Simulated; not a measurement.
# H2SO (triplet): trial inputs and their diagnosis at distance O1–H3 along a hydrogen transfer = 1.236 Å

1 input is run for H2SO (triplet) as typed; the log has to tell whether the result can be used and what must change.

Program: an electronic-structure code, Gaussian basis. Level of theory: the settings change from run to run. These are calculated values, not measurements.

## (1) The geometry

The geometry derives from fragments relaxed apart (PBE0/def2-TZVP) and kept rigid, so it is no stationary point. A hydrogen atom is moved between rigid fragments.

4 atoms, charge 0, spin multiplicity 3.

Atoms are counted from 1 here; the program's logs count them from 0.

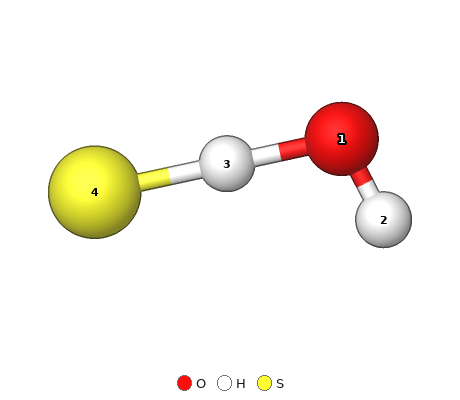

The structure; oxygen red, hydrogen white, sulfur yellow; atoms are numbered from 1 in the order of the file.

As a file:

```xyz
4
H2OS
O    -0.91217   -0.23164    0.00000
H    -1.16148    0.69493    0.00000
H     0.32383   -0.23164    0.00000
S     1.74983   -0.23164    0.00000
```

## (2) Attempt 1

in.yaml

```yaml
crystal:
  periodic: [false, false, false]
  atoms:
    - {symbol: O, position_ang: [-0.912173, -0.231644, 0.000000]}
    - {symbol: H, position_ang: [-1.161482, 0.694932, 0.000000]}
    - {symbol: H, position_ang: [0.323827, -0.231644, 0.000000]}
    - {symbol: S, position_ang: [1.749827, -0.231644, 0.000000]}
basis:
  gaussian: {orbitals: cc-pVDZ}
magnetization: {spin_polarized: false, initial_magnetization: 2}
correlation: {method: ccsdtqp, electrons: outside_noble_gas, diis_vectors: 12}
output: {forces: true}
```

The run is started by

```sh
$ dft run in.yaml --threads 1 --pin off --events-out ev --progress --plain --max-ram 2393MiB
```

The log of the run:

```text
Error: YAML parse error: error: line 11 column 23: unknown variant `ccsdtqp`, expected one of mp2, rpa, ccsd, ccsd_t, bccd, bccd_t, ccsdt, ccsdt_q, ccsdt_q_b, ccsdtq, fci, sc_nevpt2, fic_nevpt4_sd, fic_mrcisd_q, fic_mrcisd_q_relaxed
  --> <input>:11:23
   |
 9 |   gaussian: {orbitals: cc-pVDZ}
10 | magnetization: {spin_polarized: false, initial_magnetization: 2}
11 | correlation: {method: ccsdtqp, electrons: outside_noble_gas, diis_vectors: 12}
   |                       ^ unknown variant `ccsdtqp`, expected one of mp2, rpa, ccsd, ccsd_t, bccd, bccd_t, ccsdt, ccsdt_q, ccsdt_q_b, ccsdtq, fci, sc_nevpt2, fic_nevpt4_sd, fic_mrcisd_q, fic_mrcisd_q_relaxed
12 | output: {forces: true}
   |
```

Wall time 0.03 s (1 thread of Arm Neoverse V2, shared host).

What is wrong: The run was refused. The method's name isn't one that the program knows. Fix: name one from the list in the message.

## (3) How the runs ended

| attempt | level | ended | cause | time |
| --- | --- | --- | --- | --- |
| 1 | 'ccsdtqp'/cc-pVDZ | refused | the method's name isn't one that the program knows | 0.03 s |

1 refused.
